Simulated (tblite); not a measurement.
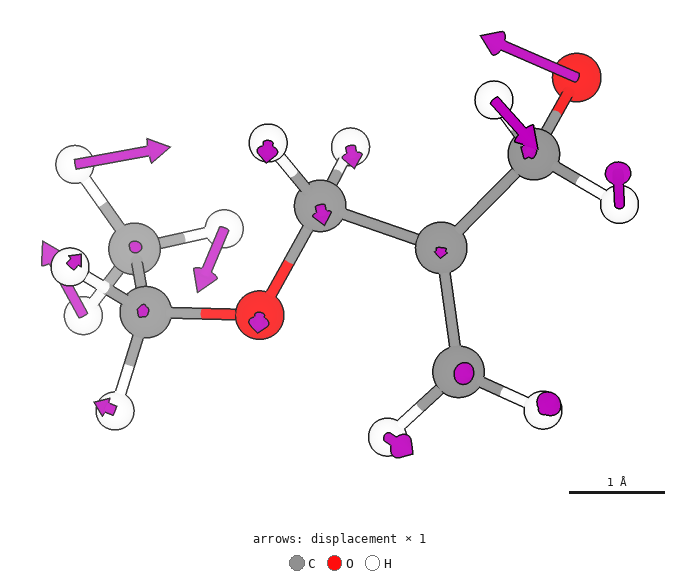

A relaxation of C6H11O2 (multiplicity 2). The starting structure is drawn; purple arrows show the displacements, at their true length. The two geometries are superimposed by the best rigid fit.

A ball-and-stick model, seen at a tilt.

These are results of GFN2-xTB geometry optimisation, gas phase (tblite), not measurements. 

What did the optimiser do to the structure, and how much energy did it gain?

Answer. After 95 geometry steps the energy has fallen by 20.6 kcal/mol. The largest move after the best rigid fit is that of an O atom, 1.28 Å. Largest moves by element: O 1.28 Å, H 1.05 Å, C 0.32 Å. Among the contacts that change: C–O 1.396 → 1.310 Å, C–O 1.354 → 1.410 Å, C–H 1.131 → 1.086 Å, C–C 1.479 → 1.509 Å. Bond angles that change, for instance: C–C–C 115.9° → 123.9°, C–C–O 104.5° → 111.9°, C–C–C 120.5° → 113.8°. Among other motions, groups turn about C–C by about 60°, C–C by about 40°. The run took 0.52 s on 1 thread of Arm Neoverse V2, on a shared host.
